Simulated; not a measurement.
# CH3AlOSi: what the fields show

```xyz
7

C    -1.3153   -0.6346   -0.2352
Si   -1.3868    0.4602   -1.5381
Al    0.4726   -0.1448    0.5122
O     1.5855    1.0748   -0.0747
H    -1.7269   -1.4431    0.3910
H     0.9868   -0.9348    1.7987
H     1.3841    1.6223   -0.8539
```

The calculation used RKS PBE/cc-pVDZ.

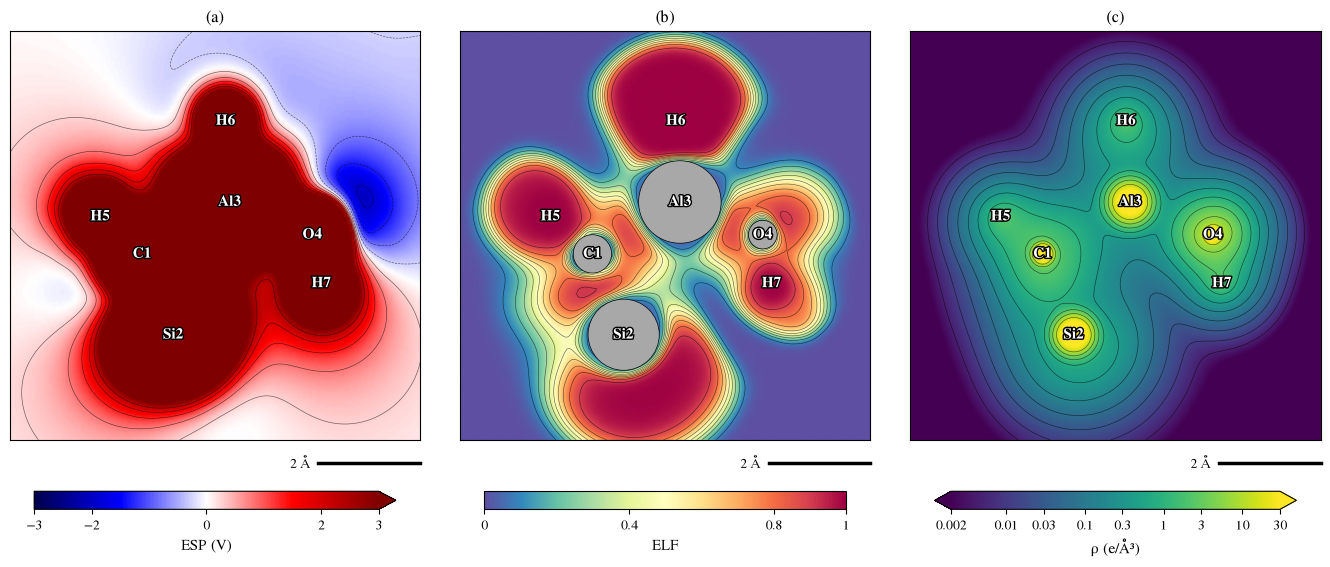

Figure 1. (a) molecular electrostatic potential; (b) electron localisation function; (c) total electron density on the molecular plane. Grey discs cover the atomic cores in the ELF map.

**Interpret the plot.**

The plane passes through C, Si, Al, O and H nuclei.
C–Si (1.70 Å): ρ is about 1.1 e/Å³ halfway; the ELF peaks at about 0.90 between the atoms (localised, covalent bonding).
Al–O (1.75 Å): ρ is about 0.71 e/Å³ halfway; the ELF peaks at about 0.85 in the valence shell of O, 0.6 Å from its nucleus, and is about 0.40 at the midpoint.
C–Al (2.00 Å): ρ is about 0.56 e/Å³ halfway; the ELF peaks at about 0.85 in the valence shell of C, 0.8 Å from its nucleus, and is about 0.75 at the midpoint.
O–H (0.97 Å): the density is about 3.5 e/Å³ at the midpoint; the ELF climbs to about 1 towards the hydrogen, as it does in any bond to H (an ordinary covalent bond to hydrogen).
C–H (1.10 Å): ρ at the midpoint is about 1.8 e/Å³; the ELF climbs to about 1 towards the hydrogen: a covalent bond by its length.
The ELF also peaks beside Si2 and O4, away from the bonds: lone-pair regions.
In this plane, outside the dense part of the molecule, the potential is most negative (−2.0 V) near O4.

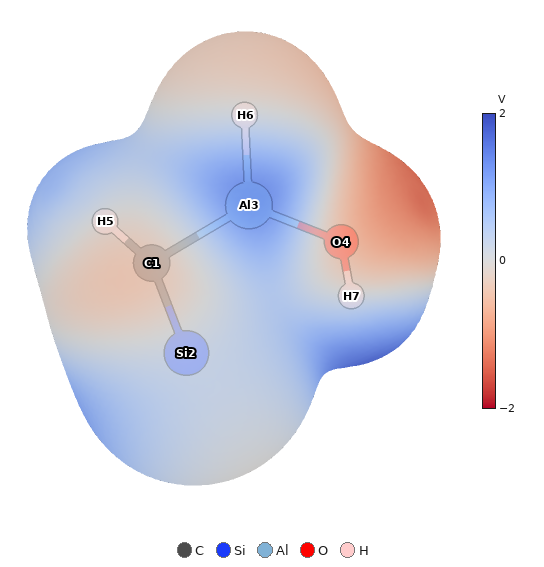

Figure 2. The electrostatic potential painted on the density surface at 0.001 e/bohr³, seen across its widest extent; the colour scale runs from red (negative) to blue (positive).

**Where is the surface potential most negative and most positive?**

The most negative region (about −1.4 V) lies over O4, the most positive (about +1.7 V) over H7. O4 is a likely acceptor of a hydrogen bond.

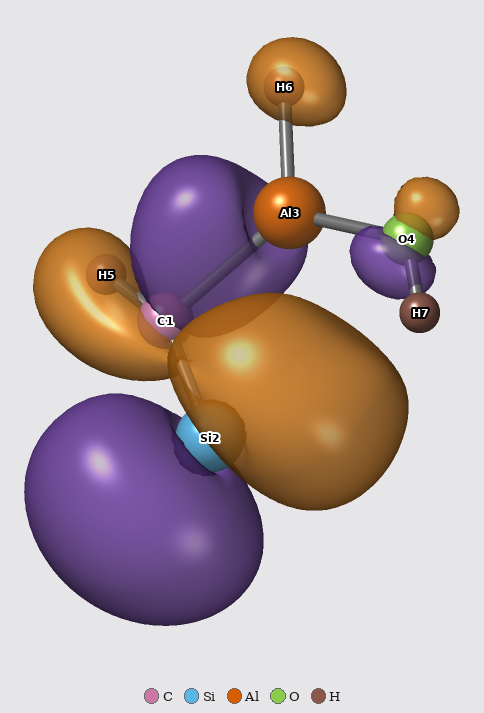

Figure 3. One frontier orbital at ±0.08 Å⁻³ᐟ² (orange and purple are the two phases), seen at a tilt.

**Which orbital is it: HOMO or LUMO?**

The LUMO, at −3.09 eV. Its weight (Hirshfeld) is mainly on Si2 (about 65 %), C1 (about 15 %) and Al3 (about 10 %); it is symmetric in the molecular plane (an in-plane orbital: σ, lone-pair or in-plane π type).

Time and hardware: the PBE/cc-pVDZ relaxation behind this (7 atoms in its input) needed 38 s of wall time on one thread of Intel Xeon 6975P-C (Granite Rapids), with a peak memory of 0.16 GiB. Command: `dft run input.yaml --threads 1 --pin off --max-ram 2048MiB --backend cpu --events-out ev --progress --plain --runs-dir out`. The host was shared, so the time is rough. The program was a development build.
